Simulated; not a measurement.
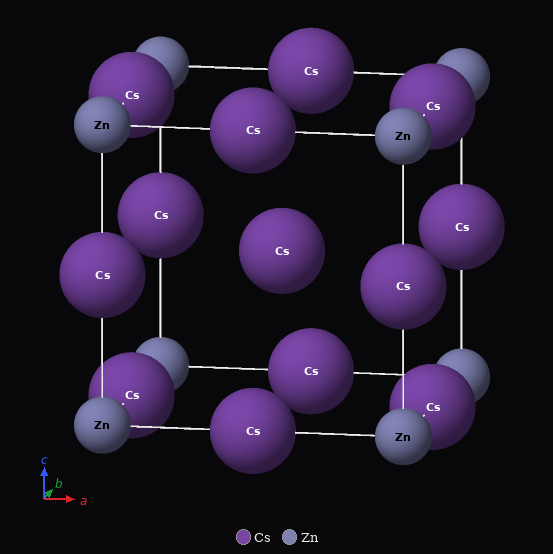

We look at a spheres-only model of the crystal slightly off an axis. The edges of the conventional unit cell are marked.

Cs$_{4}$Zn, space group Pm-3m (No. 221), a = 7.699 Å, b = 7.699 Å, c = 7.699 Å, α = 90.00°, β = 90.00°, γ = 90.00°. Its origin is a structure type filled with these elements by a generator (whether the compound takes this form wasn't checked). Earlier steps of the study may have refined or changed the cell and positions. The program was used for an electronic-structure calculation on it.

This one geometry was computed with an electronic-structure code (DFT, plane waves, PAW) at three levels of theory: PBE, r2SCAN and PBE with spin-orbit coupling.

**How does the band gap change with the level of theory?**

All levels give a metal.

**Collect the results in a table.**

| level | cutoff (eV) | k-mesh of the run's cell | gap (eV) | pressure (GPa) |
| --- | --- | --- | --- | --- |
| PBE | 420 | 6×6×6 | metal | 0.0 |
| r2SCAN | 500 | 6×6×6 | metal | 0.0 |
| PBE with spin-orbit coupling | 420 | 6×6×6 | metal | 0.0 |

Gaps are taken on the k-mesh, the band path or extra points of each run.

Wall-clock times with 5 atoms in the input: PBE single point, 54 s; r2SCAN single point, 88 s; PBE single point with spin-orbit coupling, 2.8 min. They ran on one thread of AMD EPYC 9R45 (Zen 5). This isn't a like-for-like benchmark. The hosts were shared, so the times are rough. The program was a development build.
